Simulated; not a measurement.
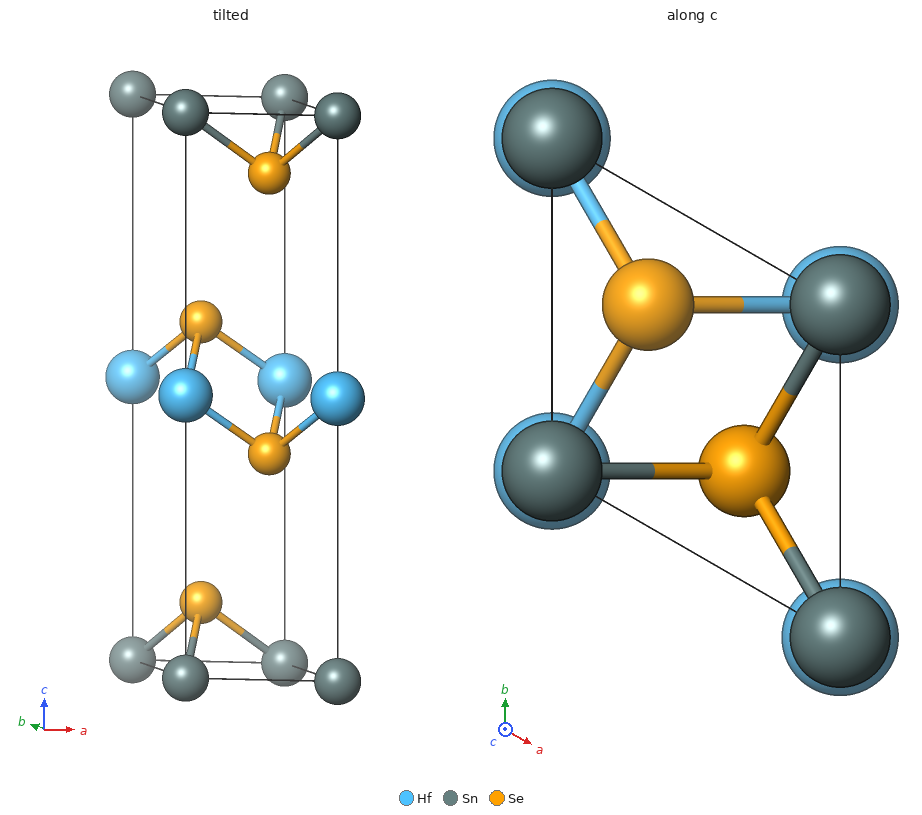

Crystal structure, ball-and-stick style, seen slightly off an axis and along the c axis. Atoms at the boundary of the conventional unit cell (the box) are drawn once for each face, edge or corner they touch.

HfSnSe4, space group P-3m1 (No. 164), a = 3.821 Å, b = 3.821 Å, c = 14.109 Å, α = 90.00°, β = 90.00°, γ = 120.00°. The structure was taken from a structure type filled with these elements by a generator (whether the compound takes this form wasn't checked). Earlier steps of the study may have refined or changed the cell and positions. It went into a calculation with the program.

This one geometry was computed with an electronic-structure code (DFT, plane waves, PAW) at three levels of theory: r2SCAN, PBE and HSE06.

Question: Which level gives the highest pressure at this volume, and what does that say about its equilibrium volume?

Answer: Highest: PBE (0.0 GPa), which points to the largest equilibrium volume. Lowest, with the smallest volume: r2SCAN (-1.5 GPa) and HSE06 (-1.7 GPa). Levels within 0.5 GPa of each other can't be told apart.

Question: How does the band gap change with the level of theory?

Answer: PBE: a gap of 0.46 eV, indirect; r2SCAN: a gap of 0.76 eV, indirect; HSE06: a gap of 1.13 eV, indirect.

Question: Collect the results in a table.

Answer:
| level | cutoff (eV) | k-mesh of the run's cell | gap (eV) | pressure (GPa) |
| --- | --- | --- | --- | --- |
| r2SCAN | 500 | 12×12×4 | 0.76 | -1.5 |
| PBE | 420 | 12×12×4 | 0.46 | 0.0 |
| HSE06 | 420 | 6×6×2 | 1.13 | -1.7 |

Gaps are taken on the k-mesh, the band path or extra points of each run.

Wall time of the runs with 6 atoms in the input: PBE single point, 30 s; r2SCAN single point, 49 s; HSE06 single point, 7.5 min. They ran on 4 threads of Intel Xeon 6975P-C (Granite Rapids). Launch command: `dft run input.yaml --threads 4 --pin off --max-ram 8192MiB --backend cpu --events-out ev --progress --plain --runs-dir out`. This isn't a like-for-like benchmark. The hosts were shared, so the times are rough. The program was a development build.
